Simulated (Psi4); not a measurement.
# ICl (iodine monochloride) at PBE/def2-TZVP (core potential)

What is the vertical ionisation energy of ICl (iodine monochloride) at PBE/def2-TZVP (core potential)? 

The results are computed with Psi4 1.11.

4 further runs of the same task are left out: 4 that didn't finish.

**1. The molecule**

The species is ICl (2 atoms), meant as a singlet with charge 0. As SMILES, `ClI`. Geometry: relaxed at PBE0-D4/def2-TZVP.

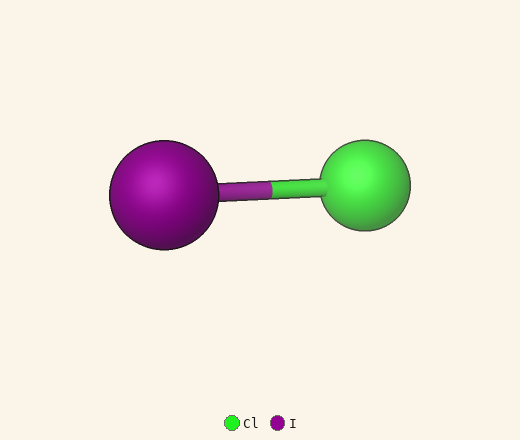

The structure, seen from a chosen angle (chlorine green, iodine purple).

**2. Energy and gradient at PBE/def2-TZVP (core potential)**

File job.py:

```python
import psi4

psi4.set_memory('2200 MB')
psi4.set_num_threads(1)
psi4.set_output_file('output.dat', False)

geom = psi4.geometry("""
Cl
I 1 2.31168
units angstrom
symmetry c1
no_reorient
no_com
""")

options = {'reference': 'rks', 'puream': True, 'e_convergence': 1e-09, 'd_convergence': 1e-08, 'scf_type': 'pk', 'dft_radial_points': 99, 'dft_spherical_points': 590}
psi4.set_options(options)

result = psi4.gradient('pbe/def2-TZVP')
print('gradient / Eh bohr^-1')
print(result.np.round(6))
```

Launch:

```bash
$ python job.py
```

output.dat:

```text
[...]
    !!!  WARNING: ECP capability is in beta. Please check occupations closely.  !!!
[...]
  Running in c1 symmetry.
[...]
  Nuclear repulsion =   97.288688112000841
[...]
  Multiplicity = 1
[...]
  Nalpha       = 21
  Nbeta        = 21
[...]
    Number of basis functions: 87
[...]
   @RKS iter   1:  -757.38531036911627   -1.84373e+00   1.03303e-02 DIIS/ADIIS
[...]
   @RKS iter  11:  -757.72028599473708   -5.11591e-12   2.47185e-09 DIIS
[...]
    Orbital Energies [Eh]
    ---------------------
    Doubly Occupied:
       1A   -100.685829     2A     -9.198469     3A     -7.023921
       4A     -7.010734     5A     -7.010734     6A     -6.651732
       7A     -4.724973     8A     -4.705247     9A     -4.705247
      10A     -1.860790    11A     -1.854995    12A     -1.854995
      13A     -1.839084    14A     -1.839084    15A     -0.785055
      16A     -0.640880    17A     -0.391803    18A     -0.326325
      19A     -0.326325    20A     -0.241747    21A     -0.241747
[...]
  @RKS Final Energy:  -757.72028599473708
   => Energetics <=
    Nuclear Repulsion Energy =             97.2886881120008411
    One-Electron Energy =               -1346.8814981839179836
    Two-Electron Energy =                 542.1346653337487851
    DFT Exchange-Correlation Energy =     -50.2621412565688601
    Empirical Dispersion Energy =           0.0000000000000000
    VV10 Nonlocal Energy =                  0.0000000000000000
    Total Energy =                       -757.7202859947370825
[...]
 Multipole Moments:
 ------------------------------------------------------------------------------------
     Multipole            Electronic (a.u.)      Nuclear  (a.u.)        Total (a.u.)
 ------------------------------------------------------------------------------------
 L = 1.  Multiply by 2.5417464519 to convert [e a0] to [Debye]
 Dipole X            :          0.0000003            0.0000000            0.0000003
 Dipole Y            :         -0.0000001            0.0000000           -0.0000001
 Dipole Z            :         35.0437339          -34.6282319            0.4155020
 Magnitude           :                                                    0.4155020
[...]
  -Total Gradient:
     Atom            X                  Y                   Z
    ------   -----------------  -----------------  -----------------
       1       -0.000000002169     0.000000000808     0.008345681525
       2        0.000000002170    -0.000000000808    -0.008340128713
[...]
```

On the terminal:

```text
gradient / Eh bohr^-1
[[-0.        0.        0.008346]
 [ 0.       -0.       -0.00834 ]]
```

Run time: 6.9 s. Hardware: 1 thread of AMD EPYC 9R45 (Zen 5), shared host; peak memory 0.54 GiB.

**3. The doublet cation**

File calc.inp:

```
memory 2200 mb

molecule molecule1 {
  1 2
  Cl     0.00000000     0.00000000    -0.00487549
  I      0.00000000     0.00000000     4.36356659
  units au
  symmetry c1
}

set reference uks
set puream true
set e_convergence 1e-09
set d_convergence 1e-08
set scf_type pk
set dft_radial_points 99
set dft_spherical_points 590
set maxiter 100

E, wfn = gradient("pbe/def2-TZVP", return_wfn=True)
print_variables()
```

Launch:

```bash
$ psi4 -i calc.inp -o calc.out -n 1
```

calc.out:

```text
[...]
    !!!  WARNING: ECP capability is in beta. Please check occupations closely.  !!!
[...]
  Running in c1 symmetry.
[...]
  Nuclear repulsion =   97.288688327990840
[...]
  Multiplicity = 2
[...]
  Nalpha       = 21
  Nbeta        = 20
[...]
    Number of basis functions: 87
[...]
   @UKS iter   1:  -756.88223786004482   -1.34067e+00   1.09998e-02 DIIS/ADIIS
[...]
   @UKS iter  17:  -757.35425547227692   -2.50111e-12   7.84332e-09 DIIS
[...]
   @S^2 Observed:                7.518493085E-01
[...]
    Orbital Energies [Eh]
    ---------------------
    Alpha Occupied:
       1A   -100.968531     2A     -9.477586     3A     -7.302161
       4A     -7.295686     5A     -7.287289     6A     -6.949456
       7A     -5.018329     8A     -5.012872     9A     -4.997168
      10A     -2.157989    11A     -2.157311    12A     -2.144295
      13A     -2.140365    14A     -2.137179    15A     -1.055417
      16A     -0.923973    17A     -0.654671    18A     -0.601745
      19A     -0.579545    20A     -0.528236    21A     -0.500535
    Alpha Virtual:
      22A     -0.417291    23A     -0.111174    24A     -0.106131
      25A     -0.094596    26A     -0.085788    27A     -0.084687
[...]
  @UKS Final Energy:  -757.35425547227692
   => Energetics <=
    Nuclear Repulsion Energy =             97.2886883279908403
    One-Electron Energy =               -1335.0624339896694437
    Two-Electron Energy =                 530.3710467153516674
    DFT Exchange-Correlation Energy =     -49.9515565259501031
    Empirical Dispersion Energy =           0.0000000000000000
    VV10 Nonlocal Energy =                  0.0000000000000000
    Total Energy =                       -757.3542554722769182
[...]
 Multipole Moments:
 ------------------------------------------------------------------------------------
     Multipole            Electronic (a.u.)      Nuclear  (a.u.)        Total (a.u.)
 ------------------------------------------------------------------------------------
 L = 1.  Multiply by 2.5417464519 to convert [e a0] to [Debye]
 Dipole X            :         -0.0000005            0.0000000           -0.0000005
 Dipole Y            :         -0.0000003            0.0000000           -0.0000003
 Dipole Z            :         34.5873960          -34.6282318           -0.0408358
 Magnitude           :                                                    0.0408358
[...]
  -Total Gradient:
     Atom            X                  Y                   Z
    ------   -----------------  -----------------  -----------------
       1        0.000000002311     0.000000001361    -0.017359408028
       2       -0.000000002313    -0.000000001361     0.017366481441
[...]
```

Run time: 9.6 s. Hardware: 1 thread of AMD EPYC 9R45 (Zen 5), shared host; peak memory 0.54 GiB.

**4. Summary of results**

At PBE/def2-TZVP (core potential):

| quantity | value |
| --- | --- |
| singlet ICl: total energy | -757.72029 Eh |
| singlet ICl: dipole moment | 1.06 D |
| singlet ICl: HOMO energy | -6.58 eV |
| singlet ICl: LUMO energy | -4.30 eV |
| singlet ICl: HOMO–LUMO gap | 2.28 eV |
| singlet ICl: largest force on an atom | 0.429 eV/Å |
| doublet cation: total energy | -757.35426 Eh |
| doublet cation: HOMO energy (highest over α and β) | -13.41 eV |
| doublet cation: LUMO energy (lowest over α and β) | -13.36 eV |
| doublet cation: ⟨S²⟩ | 0.752 |
| doublet cation: largest force on an atom | 0.893 eV/Å |
| vertical ionisation energy (to the doublet cation) | 9.960 eV |

In words: The vertical ionisation energy comes to 9.96 eV (961 kJ/mol). The largest force (singlet ICl) is 0.43 eV/Å: the shape isn't a stationary point for this species at this level. −ε(HOMO) before ionisation, 6.58 eV, is 3.38 eV below this ionisation energy.
